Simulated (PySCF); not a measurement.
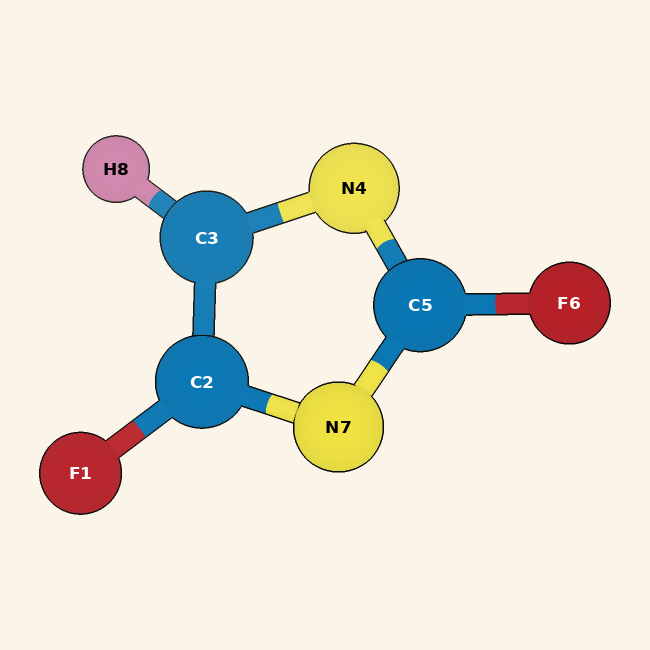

The species has charge −1 and is a spin singlet. The computed structure is the end point of a PBE0-D3(BJ)/def2-SVP optimisation. No frequency run is at hand to confirm it as a minimum. Method: B3LYP/pcJ-1 indirect spin-spin coupling, non-relativistic, gas phase (PySCF 2.14.0). Isotopes: 13C, 19F, 1H, 15N.

Give the spin–spin coupling constants of these pairs, with the number of bonds between them: C3/N4, N4/C5, C5/F6, C2/H8, C3/C5, N4/F6, N4/N7, N4/H8, F1/N4, F1/H8, F1/C5, C2/F6.

| pair | bonds apart | J (Hz) |
| --- | --- | --- |
| C3, N4 | 1 | 0.8 |
| N4, C5 | 1 | −8.3 |
| C5, F6 | 1 | −255.3 |
| C2, H8 | 2 | 9.1 |
| C3, C5 | 2 | 6.9 |
| N4, F6 | 2 | −39.9 |
| N4, N7 | 2 | −2.4 |
| N4, H8 | 2 | −12.0 |
| F1, N4 | 3 | 9.5 |
| F1, H8 | 3 | −10.9 |
| F1, C5 | 3 | 33.3 |
| C2, F6 | 3 | 5.3 |

Density functionals are unreliable for couplings to fluorine, so those rows may be far off.

Cost: the B3LYP/pcJ-1 indirect spin-spin coupling run behind this (8 atoms in its input) took 27 s of wall time on one thread (processor not recorded).
